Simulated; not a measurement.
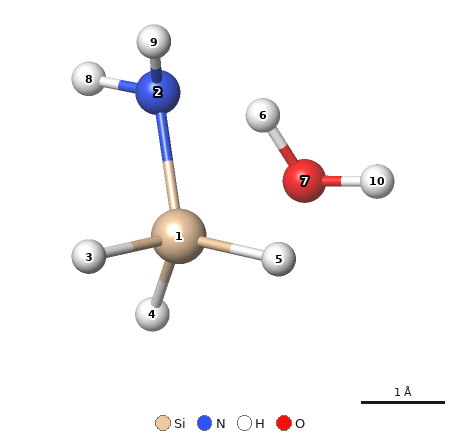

Starting structure of SiNH7O (started from a transition state, displaced along its imaginary mode). Style: ball-and-stick. Shown at a tilt.

Level of theory: RKS PBE0-D4/def2-TZVP.

Input
```yaml
crystal:
  periodic: [false, false, false]
  atoms:
    - {symbol: Si, position_ang: [-0.821922, -0.053971, -0.329162]}
    - {symbol: N, position_ang: [0.426471, -0.734021, 0.785590]}
    - {symbol: H, position_ang: [-1.849661, -1.129647, -0.314524]}
    - {symbol: H, position_ang: [-1.558014, 1.127047, 0.197976]}
    - {symbol: H, position_ang: [-0.425547, -0.052921, -1.775230]}
    - {symbol: H, position_ang: [1.129298, 0.506468, 0.296216]}
    - {symbol: O, position_ang: [0.882070, 1.342397, -0.170821]}
    - {symbol: H, position_ang: [0.128456, -0.743055, 1.757005]}
    - {symbol: H, position_ang: [0.733646, -1.674032, 0.560568]}
    - {symbol: H, position_ang: [1.355404, 1.411636, -1.007617]}
basis:
  gaussian: {orbitals: def2-TZVP}
hamiltonian: {xc: pbe0, dispersion: d4}
relax: {f_tol: 0.005, max_steps: 200}
```

Command:
```bash
dft run in.yaml --threads 2 --pin off --events-out ev --progress --plain --max-ram 4352MiB
```

Question: What does the optimiser find from here?

Answer: The atom that moves furthest after the best rigid fit is O7 (1.04 Å). Largest moves by element: O 1.04 Å, H 0.82 Å, Si 0.59 Å, N 0.30 Å. Among the contacts that change: Si1–O7 2.209 → 3.780 Å, Si1–H6 2.124 → 2.965 Å, N2–H6 1.507 → 1.998 Å, Si1–N2 1.807 → 1.739 Å. Among the angles between lasting bonds that change: N2–Si1–H3 101.5° → 114.7°, N2–Si1–H4 115.0° → 107.3°, H4–Si1–H5 118.2° → 110.9°. Over 21 accepted moves (24 points after the start) the energy falls by 15.7 kcal/mol. The largest force component goes from 1.9 to 0.0047 eV/Å. The line search rejected the trial steps at points 5, 8, 13 of the run, counted from 0. The run took 47 s on 2 threads of Arm Neoverse V2, on a shared host.

History of the run:

```csv
step,"E − E(0), kcal/mol","largest force component, eV/Å",note
0,0.00,1.8676,
1,-4.24,0.6567,
2,-9.73,1.2946,
3,-12.79,1.4433,
4,-14.19,0.7515,
5,-14.03,1.9228,rejected
6,-15.12,0.2311,
7,-15.38,0.1659,
8,-13.80,0.9482,rejected
9,-15.51,0.1416,
10,-15.60,0.0278,
11,-15.62,0.0119,
12,-15.64,0.0168,
13,-15.63,0.1873,rejected
14,-15.64,0.0119,
15,-15.65,0.1658,
16,-15.66,0.0199,
17,-15.66,0.0212,
18,-15.66,0.0402,
19,-15.66,0.0146,
20,-15.66,0.0135,
21,-15.66,0.0075,
22,-15.66,0.0027,
23,-15.66,0.0042,
24,-15.66,0.0047,
```

The structure at the end:

```xyz
10

Si   -1.2639   -0.4381   -0.3148
N     0.1876   -0.7065    0.6039
H    -2.3020   -1.4975   -0.1629
H    -1.8364    0.8533    0.1331
H    -0.8766   -0.3783   -1.7467
H     1.3359    0.8832    0.2213
O     1.8133    1.7195    0.0909
H     0.1168   -0.6072    1.6073
H     0.7249   -1.5354    0.3919
H     2.1006    1.7069   -0.8238
```

The end point in the same view:

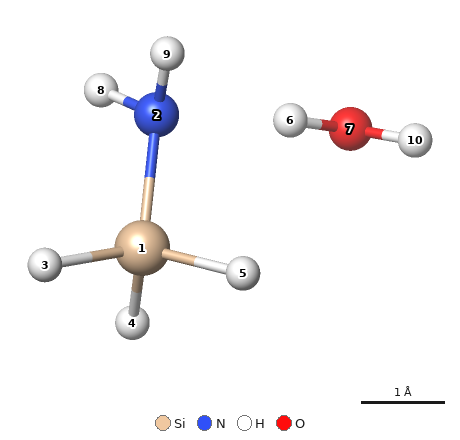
